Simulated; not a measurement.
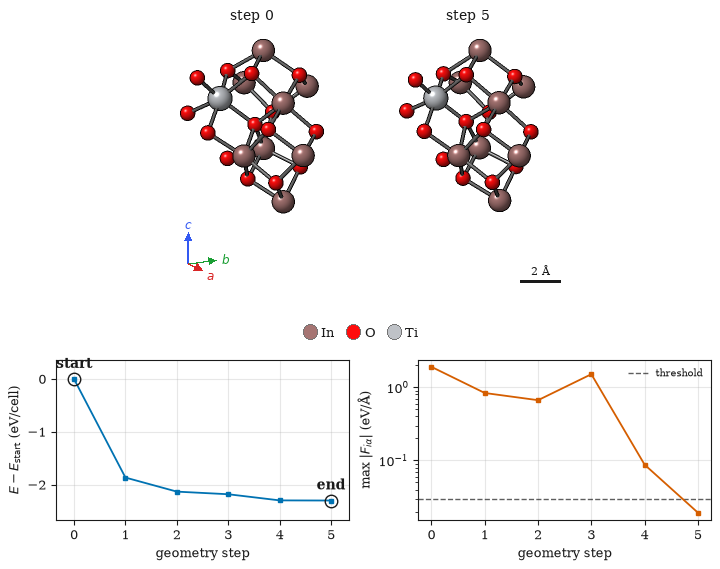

First and last geometry of a relaxation of a defect cell of composition In31O48Ti (cell charge −1), with the history of the run. Style: ball-and-stick. Shown: the atoms within 4.2 Å of the atom that moves most (axes of the cell of the calculation (origin shifted)), slightly off an axis.

These are results of an electronic-structure code, DFT, PBEsol, PAW, plane waves, not measurements. (plane-wave cutoff 420 eV; k-point mesh 1 × 1 × 1; mesh shifted by (0.25, 0.25, 0.25); no spin polarisation; atoms relaxed in a fixed cell; force threshold 0.03 eV/Å; at most 80 steps)

> Did the run converge, and what did it change?

It converged. The atom that moves furthest is an O atom (0.30 Å roughly along [−2 −2 1]). Largest moves by element: O 0.30 Å, In 0.07 Å, Ti 0.05 Å. The cell stays as it was. Some distances before and after: O–Ti 2.219 → 1.961 Å, O–Ti 2.170 → 1.917 Å, O–Ti 2.144 → 1.928 Å, In–O 2.131 → 2.297 Å. Bond angles that change, for instance: In–O–In 126.2° → 116.3°, In–O–Ti 122.9° → 132.6°, In–O–In 100.6° → 93.2°. Over 5 geometry steps the energy falls by 2.299 eV per cell of the calculation. The largest force component goes from 1.9 to 0.019 eV/Å. The run took 14 s on 1 × NVIDIA H100 80GB HBM3 with 4 threads of AMD EPYC 7R13 Processor, peak memory 1.7 GiB.

Limits of the set-up: the cell is charged, on a uniform background, and energies carry no finite-size correction.
